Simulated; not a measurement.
**Cs on Ag(111): change of the work function**

Wanted: Δφ(θ) for Cs/Ag(111), starting from the fcc site.

Calculated with an electronic-structure code; plane-wave DFT, PBE, built-in PAW.

## Step 1: The structure

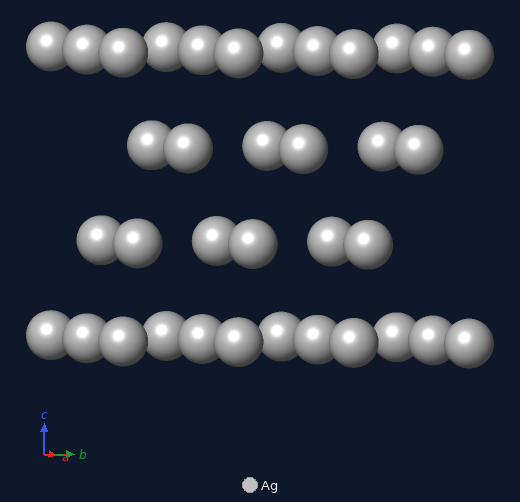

The cell as given, from the side, with the c axis up (silver light grey). 2×3×1 cells are drawn. Some periodic images of atoms are drawn too.

The cell holds 4 atoms: 4 Ag. Its edges and angles: a = 2.892 Å, b = 2.892 Å, c = 25.084 Å, α = 90.0°, β = 90.0°, γ = 60.0°. Vacuum lies along c.

As a file:

```cif
data_structure
_symmetry_space_group_name_H-M 'P 1'
_symmetry_Int_Tables_number 1
_cell_length_a 2.8921
_cell_length_b 2.8921
_cell_length_c 25.0841
_cell_angle_alpha 90.000
_cell_angle_beta 90.000
_cell_angle_gamma 60.000
_cell_volume 181.70
loop_
_atom_site_label
_atom_site_type_symbol
_atom_site_fract_x
_atom_site_fract_y
_atom_site_fract_z
_atom_site_occupancy
Ag1 Ag 0.00000 0.00000 0.35879 1
Ag2 Ag 0.33333 0.33333 0.45293 1
Ag3 Ag 0.66667 0.66667 0.54707 1
Ag4 Ag 0.00000 0.00000 0.64121 1
```

## Step 2: The clean slab

The bare slab comes first, as the zero from which every change is counted. The two lowest layers are held at bulk places and the upper ones relax. The dipole correction removes the false field that a one-sided slab makes across the periodic vacuum, so each face gets a flat vacuum level of its own.

input.yaml

```yaml
crystal:
  lattice:
    - [2.8920667351, 0.0, 0.0]
    - [1.4460333675, 2.504603262, 0.0]
    - [0.0, 0.0, 25.084087803]
  atoms:
    - { symbol: Ag, position: [0.0, 0.0, 0.3587931947] }
    - { symbol: Ag, position: [0.3333333333, 0.3333333333, 0.4529310649] }
    - { symbol: Ag, position: [0.6666666667, 0.6666666667, 0.5470689351] }
    - { symbol: Ag, position: [0.0, 0.0, 0.6412068053] }
kpoints:
  mp_grid: { grid: [12, 12, 1] }
hamiltonian:
  xc: pbe
scf:
  occupations: { method: fermi_dirac, width: 0.1 }
  convergence: { dr2_threshold: 1.0e-08 }
efield:
  axis: 3
  dipole_correction: true
  ramp_position: 0.97
  ramp_width: 0.06
relax:
  f_tol: 0.02
  max_steps: 60
  constraints: [{ sites: [0, 1] }]
output:
  write_potential: true
  write_density: true
  volumetric_format: npy
```

Run with:

```sh
$ dft run input.yaml --threads 4 --pin off --max-ram 16384MiB --backend cpu --events-out ev --progress --plain --runs-dir out
```

Numbers of over 12 decimals in the logs are rounded to 6 here.

The log of the run:

```text
Engine: dft, aarch64-unknown-linux-gnu
Pseudopotentials: kind: paw
Pseudopotential: Ag, paw, valence charge 19, recommended cutoff 420 eV (normal), Ag.paw
Functional definition: PBE
  parameter kappa = 0.804
  parameter beta = 0.066725
  exchange = pbe_x(kappa = kappa, mu = beta*pi^2/3)
  correlation = pbe_c(beta = beta)
Crystal: 4 atoms, lattice volume = 181.696 Å³
Basis set: ecut = 420 eV, 3551 PW (Γ), exchange–correlation on 40×40×360 points (8 copies of the dense FFT grid, shifted against one another)
Bands: 46, of which v1, the nominal top of the filled ones, is band 38 counted from 1 (37 counted from 0)
Symmetry: 6 space group operations
k-points: 19 of 144 (time reversal used)
Non-local potential: Ag, projectors of the file, l = 0: 3, l = 1: 2, l = 2: 2, l = 3: 1
PAW form: soft (Blöchl's): semilocal exchange-correlation on the pseudo side does not see the compensation charge
PAW one-centre angular grid: Ag, 590 points (default); XC on 64 Gauss nodes
Initial density: superposition of atomic densities (neutral atoms: chi_scale 0, normalization atom), corrected by the library's trained network
Initial wavefunctions: pseudopotential atomic-orbital guess
Functional: x = pbe(κ = 0.804, μ = 0.219515), c = pbe(β = 0.066725)
SCF iter   1: F=—  HF=-30361.536039 eV  |F-HF|=—  |Δ(HF+E_count)|=         —  Δρ=1.43e-3  dr2=2.13e-2  ethr=1.77e-3  p=0.000 e·Å  D=4.57e-14 V/Å  ΔV_dip=-0.00 eV  dr2_dipole=1.51e-9  V_vac-E_F(+/−)=4.39/4.39 eV  ⟨swp⟩=7.4  Hψ=3672  notcnv=0  defer=12
efield: sawtooth ramp at fractional position 0.9700 (set: `efield.ramp_position`, or a place that a band, a saddle search or an elastic batch's reference lends), width 0.0600; the density the first Hamiltonian is built on has a dipole p = 0.000 e·Å; the dipole correction subtracts the counter field D = 4.57e-14 V/Å, which shifts the + side's vacuum level by -0.00 eV against the − side's; the planar-averaged density in the ramp window peaks in size at 3.3e-6 e/Å³
preconditioner: auto → LDOS  [metal: Δε(μ)=0.132 eV  Ē_g=9.346 eV  σ=0.100 eV  W_gap=0.32  n_scr=18 (ndim 8)  ℏωp=18.3 eV  f_vac=0.583  D(μ)=0.82/eV (n_scr^D=6)  β→1.0]
SCF iter   2: F=—  HF=-30361.540493 eV  |F-HF|=—  |Δ(HF+E_count)|=   4.45e-3  Δρ=1.71e-3  dr2=1.09e-2  ethr=2.80e-5  p=-0.000 e·Å  D=-9.70e-6 V/Å  ΔV_dip=0.00 eV  dr2_dipole=2.53e-10  V_vac-E_F(+/−)=4.43/4.43 eV  ⟨swp⟩=2.2  Hψ=1740  notcnv=0  defer=25
SCF iter   3: F=—  HF=-30361.538911 eV  |F-HF|=—  |Δ(HF+E_count)|=   1.58e-3  Δρ=5.15e-4  dr2=3.96e-4  ethr=1.43e-5  p=-0.000 e·Å  D=-2.39e-6 V/Å  ΔV_dip=0.00 eV  dr2_dipole=6.30e-10  V_vac-E_F(+/−)=4.45/4.45 eV  ⟨swp⟩=2.0  Hψ=1312  notcnv=0  defer=25
SCF iter   4: F=—  HF=-30361.538844 eV  |F-HF|=—  |Δ(HF+E_count)|=   6.66e-5  Δρ=7.08e-5  dr2=1.22e-5  ethr=5.20e-7  p=-0.000 e·Å  D=-1.65e-6 V/Å  ΔV_dip=0.00 eV  dr2_dipole=2.09e-10  V_vac-E_F(+/−)=4.45/4.45 eV  ⟨swp⟩=3.2  Hψ=1672  notcnv=0  defer=25
SCF iter   5: F=—  HF=-30361.538814 eV  |F-HF|=—  |Δ(HF+E_count)|=   3.00e-5  Δρ=2.65e-5  dr2=1.77e-6  ethr=1.60e-8  p=-0.000 e·Å  D=-4.88e-8 V/Å  ΔV_dip=0.00 eV  dr2_dipole=3.15e-12  V_vac-E_F(+/−)=4.45/4.45 eV  ⟨swp⟩=2.6  Hψ=1527  notcnv=0  defer=25
SCF iter   6: F=—  HF=-30361.538866 eV  |F-HF|=—  |Δ(HF+E_count)|=   5.23e-5  Δρ=9.20e-6  dr2=1.40e-7  ethr=2.33e-9  p=0.000 e·Å  D=9.44e-8 V/Å  ΔV_dip=-0.00 eV  dr2_dipole=1.07e-12  V_vac-E_F(+/−)=4.46/4.46 eV  ⟨swp⟩=2.2  Hψ=1220  notcnv=0  defer=25
SCF iter   7: F=—  HF=-30361.538866 eV  |F-HF|=—  |Δ(HF+E_count)|=   3.56e-8  Δρ=3.14e-6  dr2=2.09e-8  ethr=1.84e-10  p=0.000 e·Å  D=3.04e-8 V/Å  ΔV_dip=-0.00 eV  dr2_dipole=1.25e-13  V_vac-E_F(+/−)=4.46/4.46 eV  ⟨swp⟩=2.4  Hψ=1586  notcnv=0  defer=25
SCF iter   8: F=-30361.538866 eV  HF=-30361.538866 eV  |F-HF|=2.75e-9  |Δ(HF+E_count)|=   5.33e-9  Δρ=6.78e-7  dr2=5.64e-10  ethr=1.32e-11  p=-0.000 e·Å  D=-8.55e-9 V/Å  ΔV_dip=0.00 eV  dr2_dipole=6.95e-15  V_vac-E_F(+/−)=4.46/4.46 eV  ⟨swp⟩=8.7  Hψ=5198  notcnv=0
SCF 1 converged in 8 iterations: F = -30361.538866 eV  dr2 = 5.64e-10
  greatest PAW one-centre occupation: 1.000 electrons in one spin orbital (limit 2), on the Ag atom at site 1 (counted from 0), in its partial waves of l = 0
relax step   1: F+E_penalty+E_count = -30361.53886649 eV  Δ(F+E_penalty+E_count) = +0.000e0 eV  max|allowed force component| = 1.394e-1 eV/Å  Δτ_max = 0.0000 Å  (8 SCF iters, accepted)
Initial density: handed on by an earlier stage of this run
Initial wavefunctions: those handed on with the density
iter 1 solved again at ethr=1.65e-5 eV; its pass at ethr=3.10e-3 eV (dr2=1.25e-2 eV) is discarded
SCF iter   1: F=—  HF=-30361.545702 eV  |F-HF|=—  |Δ(HF+E_count)|=         —  Δρ=2.56e-3  dr2=1.12e-2  ethr=1.65e-5  p=-0.000 e·Å  D=-2.89e-8 V/Å  ΔV_dip=0.00 eV  dr2_dipole=8.08e-5  V_vac-E_F(+/−)=4.45/4.45 eV  ⟨swp⟩=2.0  Hψ=3443  notcnv=0  defer=33
efield: sawtooth ramp at fractional position 0.9700 (set: `efield.ramp_position`, or a place that a band, a saddle search or an elastic batch's reference lends), width 0.0600; the density the first Hamiltonian is built on has a dipole p = -0.000 e·Å; the dipole correction subtracts the counter field D = -2.89e-8 V/Å, which shifts the + side's vacuum level by +0.00 eV against the − side's; the planar-averaged density in the ramp window peaks in size at 6.5e-7 e/Å³
preconditioner: auto → LDOS  [metal: Δε(μ)=0.209 eV  Ē_g=9.267 eV  σ=0.100 eV  W_gap=0.48  n_scr=18 (ndim 8)  ℏωp=18.3 eV  f_vac=0.579  D(μ)=0.92/eV (n_scr^D=6)  β→1.0]
SCF iter   2: F=—  HF=-30361.545730 eV  |F-HF|=—  |Δ(HF+E_count)|=   2.81e-5  Δρ=2.20e-3  dr2=1.62e-2  ethr=1.47e-5  p=0.001 e·Å  D=1.26e-3 V/Å  ΔV_dip=-0.03 eV  dr2_dipole=1.53e-3  V_vac-E_F(+/−)=4.40/4.43 eV  ⟨swp⟩=2.1  Hψ=1485  notcnv=0  defer=33
SCF iter   3: F=—  HF=-30361.542249 eV  |F-HF|=—  |Δ(HF+E_count)|=   3.48e-3  Δρ=4.16e-4  dr2=3.20e-4  ethr=1.47e-5  p=-0.002 e·Å  D=-1.87e-3 V/Å  ΔV_dip=0.05 eV  dr2_dipole=4.02e-5  V_vac-E_F(+/−)=4.49/4.44 eV  ⟨swp⟩=2.0  Hψ=1399  notcnv=0  defer=33
SCF iter   4: F=—  HF=-30361.542227 eV  |F-HF|=—  |Δ(HF+E_count)|=   2.28e-5  Δρ=2.30e-4  dr2=1.11e-4  ethr=4.21e-7  p=-0.001 e·Å  D=-1.01e-3 V/Å  ΔV_dip=0.03 eV  dr2_dipole=2.23e-7  V_vac-E_F(+/−)=4.47/4.44 eV  ⟨swp⟩=2.2  Hψ=1528  notcnv=0  defer=33
SCF iter   5: F=—  HF=-30361.542207 eV  |F-HF|=—  |Δ(HF+E_count)|=   1.94e-5  Δρ=3.25e-5  dr2=3.43e-6  ethr=1.46e-7  p=-0.001 e·Å  D=-1.14e-3 V/Å  ΔV_dip=0.03 eV  dr2_dipole=7.58e-7  V_vac-E_F(+/−)=4.47/4.44 eV  ⟨swp⟩=2.0  Hψ=1327  notcnv=0  defer=33
SCF iter   6: F=—  HF=-30361.542212 eV  |F-HF|=—  |Δ(HF+E_count)|=   4.87e-6  Δρ=1.26e-5  dr2=2.99e-7  ethr=4.51e-9  p=-0.001 e·Å  D=-1.17e-3 V/Å  ΔV_dip=0.03 eV  dr2_dipole=8.71e-9  V_vac-E_F(+/−)=4.47/4.44 eV  ⟨swp⟩=2.0  Hψ=1297  notcnv=0  defer=33
SCF iter   7: F=—  HF=-30361.542212 eV  |F-HF|=—  |Δ(HF+E_count)|=   9.44e-8  Δρ=3.85e-6  dr2=3.52e-8  ethr=3.94e-10  p=-0.001 e·Å  D=-1.17e-3 V/Å  ΔV_dip=0.03 eV  dr2_dipole=4.22e-12  V_vac-E_F(+/−)=4.47/4.44 eV  ⟨swp⟩=2.0  Hψ=1501  notcnv=0  defer=33
SCF iter   8: F=-30361.542212 eV  HF=-30361.542212 eV  |F-HF|=2.94e-9  |Δ(HF+E_count)|=   2.53e-8  Δρ=8.96e-7  dr2=1.21e-9  ethr=1.32e-11  p=-0.001 e·Å  D=-1.16e-3 V/Å  ΔV_dip=0.03 eV  dr2_dipole=2.56e-11  V_vac-E_F(+/−)=4.47/4.44 eV  ⟨swp⟩=9.0  Hψ=5308  notcnv=0
SCF 2 converged in 8 iterations: F = -30361.542212 eV  dr2 = 1.21e-9
relax step   2: F+E_penalty+E_count = -30361.54221217 eV  Δ(F+E_penalty+E_count) = -3.346e-3 eV  max|allowed force component| = 5.879e-2 eV/Å  Δτ_max = 0.1208 Å  (8 SCF iters, accepted)
SCF iter   1: F=—  HF=-30361.543984 eV  |F-HF|=—  |Δ(HF+E_count)|=         —  Δρ=9.71e-4  dr2=1.77e-3  ethr=2.01e-5  p=-0.001 e·Å  D=-1.16e-3 V/Å  ΔV_dip=0.03 eV  dr2_dipole=5.25e-5  V_vac-E_F(+/−)=4.48/4.45 eV  ⟨swp⟩=3.8  Hψ=2048  notcnv=0  defer=33
efield: sawtooth ramp at fractional position 0.9700 (set: `efield.ramp_position`, or a place that a band, a saddle search or an elastic batch's reference lends), width 0.0600; the density the first Hamiltonian is built on has a dipole p = -0.001 e·Å; the dipole correction subtracts the counter field D = -1.16e-3 V/Å, which shifts the + side's vacuum level by +0.03 eV against the − side's; the planar-averaged density in the ramp window peaks in size at 7.8e-7 e/Å³
preconditioner: auto → LDOS  [metal: Δε(μ)=0.206 eV  Ē_g=9.288 eV  σ=0.100 eV  W_gap=0.47  n_scr=18 (ndim 8)  ℏωp=18.3 eV  f_vac=0.581  D(μ)=0.89/eV (n_scr^D=6)  β→1.0]
SCF iter   2: F=—  HF=-30361.544011 eV  |F-HF|=—  |Δ(HF+E_count)|=   2.63e-5  Δρ=9.28e-4  dr2=2.53e-3  ethr=2.33e-6  p=-0.002 e·Å  D=-1.70e-3 V/Å  ΔV_dip=0.04 eV  dr2_dipole=3.84e-5  V_vac-E_F(+/−)=4.50/4.46 eV  ⟨swp⟩=2.7  Hψ=1897  notcnv=0  defer=33
SCF iter   3: F=—  HF=-30361.543427 eV  |F-HF|=—  |Δ(HF+E_count)|=   5.84e-4  Δρ=1.90e-4  dr2=6.10e-5  ethr=2.33e-6  p=-0.001 e·Å  D=-6.14e-4 V/Å  ΔV_dip=0.02 eV  dr2_dipole=4.87e-6  V_vac-E_F(+/−)=4.47/4.45 eV  ⟨swp⟩=2.0  Hψ=1396  notcnv=0  defer=33
SCF iter   4: F=—  HF=-30361.543410 eV  |F-HF|=—  |Δ(HF+E_count)|=   1.72e-5  Δρ=8.92e-5  dr2=1.40e-5  ethr=8.03e-8  p=-0.001 e·Å  D=-8.67e-4 V/Å  ΔV_dip=0.02 eV  dr2_dipole=8.57e-9  V_vac-E_F(+/−)=4.47/4.45 eV  ⟨swp⟩=2.5  Hψ=1546  notcnv=0  defer=33
SCF iter   5: F=—  HF=-30361.543410 eV  |F-HF|=—  |Δ(HF+E_count)|=   3.08e-7  Δρ=1.46e-5  dr2=9.73e-7  ethr=1.84e-8  p=-0.001 e·Å  D=-8.27e-4 V/Å  ΔV_dip=0.02 eV  dr2_dipole=2.54e-7  V_vac-E_F(+/−)=4.47/4.45 eV  ⟨swp⟩=2.0  Hψ=1332  notcnv=0  defer=33
SCF iter   6: F=—  HF=-30361.543462 eV  |F-HF|=—  |Δ(HF+E_count)|=   5.22e-5  Δρ=4.76e-6  dr2=6.37e-8  ethr=1.28e-9  p=-0.001 e·Å  D=-8.00e-4 V/Å  ΔV_dip=0.02 eV  dr2_dipole=9.85e-9  V_vac-E_F(+/−)=4.47/4.45 eV  ⟨swp⟩=2.0  Hψ=1200  notcnv=0  defer=33
SCF iter   7: F=—  HF=-30361.543462 eV  |F-HF|=—  |Δ(HF+E_count)|=   2.80e-8  Δρ=1.89e-6  dr2=1.05e-8  ethr=1.32e-11  p=-0.001 e·Å  D=-7.97e-4 V/Å  ΔV_dip=0.02 eV  dr2_dipole=1.65e-11  V_vac-E_F(+/−)=4.47/4.45 eV  ⟨swp⟩=9.1  Hψ=5615  notcnv=0
SCF iter   8: F=-30361.543462 eV  HF=-30361.543462 eV  |F-HF|=1.11e-9  |Δ(HF+E_count)|=   4.10e-9  Δρ=4.63e-7  dr2=2.69e-10  ethr=1.32e-11  p=-0.001 e·Å  D=-7.96e-4 V/Å  ΔV_dip=0.02 eV  dr2_dipole=1.32e-13  V_vac-E_F(+/−)=4.47/4.45 eV  ⟨swp⟩=8.2  Hψ=5047  notcnv=0
SCF 3 converged in 8 iterations: F = -30361.543462 eV  dr2 = 2.69e-10
relax step   3: F+E_penalty+E_count = -30361.54346218 eV  Δ(F+E_penalty+E_count) = -1.250e-3 eV  max|allowed force component| = 3.526e-3 eV/Å  Δτ_max = 0.0437 Å  (8 SCF iters, accepted)
NSCF: frozen V_eff on 19 k-points
the band table was solved once a step of the walk had ended and its energy, with any forces and stress, was formed, with the checks that follow a solve (4634 applications of the Hamiltonian). They found nothing against the state; the energy, forces and stress were not computed again (output.eigenvalues in the input reference)
SCF converged after 8 iterations
Free energy (F): -30361.543462 eV
Harris-Foulkes:  -30361.543462 eV  (|F-HF|=1.11e-9)
Internal energy: -30361.511446 eV  (E = F + TS)
E sigma→0 (E₀):  -30361.527454 eV
Entropy (-TS):   -0.032016 eV (-8.004 meV/atom)
Fermi energy:    3.774940 eV
Dipole field:    D = -0.000797 V/Å  (p = -0.000800 e·Å, saw-weighted, corrected)
Work function:   Φ+ = 4.4694 eV   Φ− = 4.4494 eV
Levels:          The Fermi level and band energies are counted from a zero that moves with the ramp; work functions are not
--- Per-component energies (eV) ---
  E_band       = -1960.547775
  E_kinetic    = 2109.099075
  E_local      = -128020.276560  (includes V_loc(G=0)·N_el)
  E_nonlocal   = 320.756910
  E_hartree    = 63107.808631
  E_xc         = -738.272180
  E_vxc        = -937.843934  (∫ρ·V_xc dr)
  E_paw        = -15609.056265  (= ΣΔE_a)
  E_vpaw       = -1647.903651  (= ΣTr[D̂ρ^β])
  E_aug_tail   = 0.001306  (compensation charges beyond the density's cutoff)
  E_efield     = 0.000000  (sawtooth field / dipole correction)
  E_vefield    = 0.001582  (∫n·V_field dr)
  E_ewald      = 48468.427637
  E_smearing   = -0.032016  (= −TS)
  E_closure    = 0.000000  (closes the sum)
  Σ components = -30361.543462   (vs F -30361.543462, Δ=0.00e0)
--- Forces (eV/Å), atoms counted from 1 ---
  atom   1  Ag    -0.00000000     0.00000000    -0.13252268
  atom   2  Ag     0.00000000    -0.00000000     0.12981903
  atom   3  Ag    -0.00000000    -0.00000000     0.00352622
  atom   4  Ag    -0.00000000    -0.00000000    -0.00082124
  max |Σ_I F_I| component: 1.33e-6 eV/Å
--- Band table (eV; the first three rows and the last of 19) ---
  k-point 0: bands = [... 34 lower, 0.3804, 0.4880, 0.4880, 0.7234, 0.7234, 2.7357, 3.9494, 7.7601, ... 4 higher]
  k-point 1: bands = [... 34 lower, 0.3192, 0.4035, 0.4876, 0.7293, 1.0045, 3.0032, 4.3438, 7.8970, ... 4 higher]
  k-point 2: bands = [... 34 lower, 0.1786, 0.4121, 0.4831, 0.7430, 1.5725, 3.6517, 5.3129, 8.3086, ... 4 higher]
  k-point 18: bands = [... 34 lower, 0.6631, 0.6714, 7.1502, 7.3285, 7.3357, 8.0731, 8.0825, 8.4313, ... 4 higher]
--- Relaxed structure (3 steps of the walk, 3 accepted, 0 SCFs on fresh bases) ---
  F+E_penalty+E_count = -30361.54346218 eV   max|allowed force component| = 3.526e-3 eV/Å
  atoms:
    - { symbol: Ag, position: [0.0, 0.0, 0.3587931947] }
    - { symbol: Ag, position: [0.333333, 0.333333, 0.452931] }
    - { symbol: Ag, position: [0.666667, 0.666667, 0.548158] }
    - { symbol: Ag, position: [2.5445413763024496e-18, -1.1400015482013495e-18, 0.644283] }
```

Run time: 11 s. Hardware: 4 threads of Arm Neoverse V2, shared host; peak memory 0.5 GiB.

Step by step:

```tsv
step	energy less that of the first step (eV)	largest force component (eV/Å)
1	0.0000	0.1394
2	-0.0033	0.0588
3	-0.0046	0.0035
```

The run keeps the 6 symmetry operations that it works with, so distortions that break them were not tested.

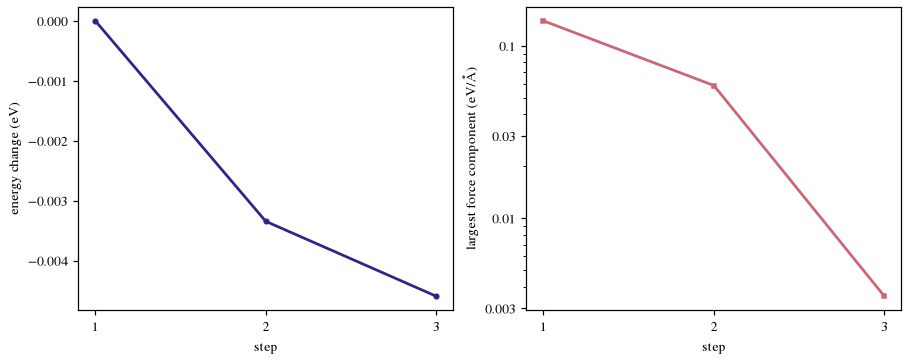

Energy and largest force along the relaxation.

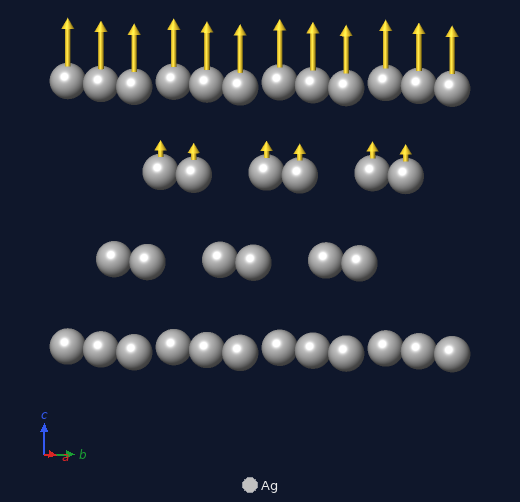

Displacements in the relaxation, exaggerated; the longest in the cell stands for 0.08 Å. 2×3×1 cells are drawn. Some periodic images of atoms are drawn too.

The atoms that moved most (Å):

```tsv
atom	dx	dy	dz	length
Ag4	0.000	0.000	0.077	0.077
Ag3	0.000	0.000	0.027	0.027
```

The relaxed structure:

```xyz
4
Lattice="2.8921 0.0000 0.0000 1.4460 2.5046 0.0000 0.0000 0.0000 25.0841" Properties=species:S:1:pos:R:3
Ag    0.0000    0.0000    9.0000
Ag    1.4460    0.8349   11.3614
Ag    2.8921    1.6697   13.7500
Ag    0.0000    0.0000   16.1612
```

Numbers from this step:

```yaml
energy_at_zero_smearing: -30361.5275 eV
work_function_upper_face: 4.469 eV
dipole_along_the_normal: -8.00e-4 e·Å
```

Running mean over 2.361 Å of the planar mean; the ramp of the sawtooth is left out. The electron's electrostatic potential energy less the Fermi level by z:

```tsv
z (Å)	electron's electrostatic potential energy less the Fermi level (eV)
4	4.45
5	4.44
6	4.38
7	3.48
8	-2.25
9	-5.85
10	-6.03
11	-6.05
12	-5.92
13	-5.89
14	-5.97
15	-5.68
16	-5.86
17	-3.28
18	2.97
19	4.36
20	4.46
21	4.47
22	4.47
```

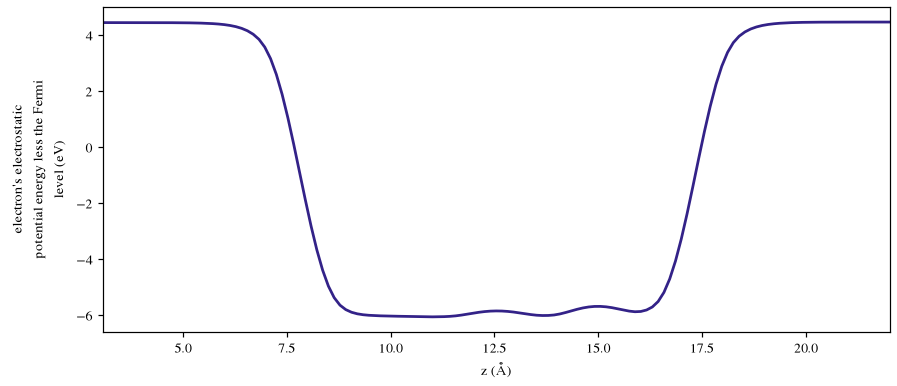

Electron's electrostatic potential energy less the Fermi level, plotted against z.

The relaxation took 3 steps and lowered the energy by 0.0046 eV; the largest force on the free atoms ends at 0.0035 eV/Å.

The work function of the upper face is 4.47 eV.

(Part 1 of 4 ends here.)

[Logs are printed without paths, hosts, clocks, repeated set-up lines and the standing remarks that a program may print on its own settings, such as how far it seeks lower states.]

[Hosts, paths, dates, database ids (printed as entryN), source tags and the programs' standing remarks are cut or masked in the printed files.]

[Maps of the electrostatic potential energy from the program leave out the sawtooth potential of an applied field or a dipole correction, so their vacuum need not be flat; planar profiles and work functions include it.]
